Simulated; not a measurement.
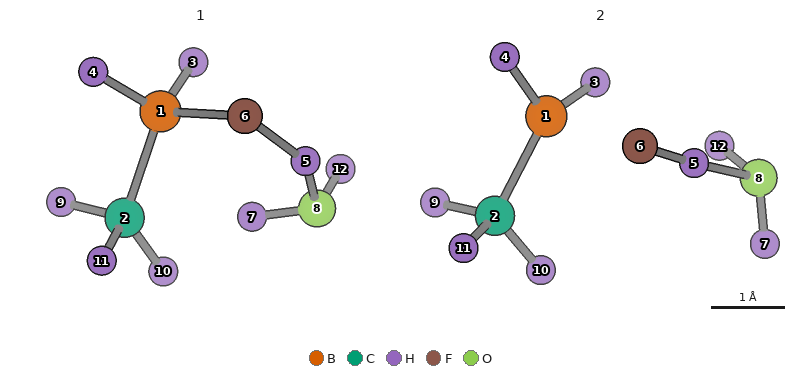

Two geometries of CH8BFO (started from a transition state, displaced along its imaginary mode), drawn at one scale. One is the start of a relaxation, the other its converged end. Style: ball-and-stick. Shown at a tilt.

Theory: RKS PBE0-D4/def2-TZVP. (force threshold 0.005 eV/Å; at most 200 steps)

> Which of the two is the end point?

Structure 2 is the relaxed one. H7 moves most after the best rigid fit: 1.62 Å. By element the largest moves are H 1.62 Å, O 0.72 Å, F 0.42 Å, C 0.42 Å, B 0.22 Å. Some distances before and after: H5–O8 1.086 → 1.442 Å, H5–F6 1.287 → 0.995 Å, B1–F6 1.557 → 1.764 Å, B1–C2 1.617 → 1.580 Å. Bond angles that change, for instance: B1–C2–H10 127.9° → 114.7°, C2–B1–H4 107.4° → 118.8°, B1–C2–H9 102.6° → 108.0°. After 26 accepted moves (28 points after the start) the energy has fallen by 15.4 kcal/mol. Largest force component: 4.4 eV/Å at the start, 0.0025 eV/Å at the end. The line search rejected the trial steps at points 6, 21 of the run, counted from 0. Cost: 51 s on 4 threads of Arm Neoverse V2, with other jobs on the host.
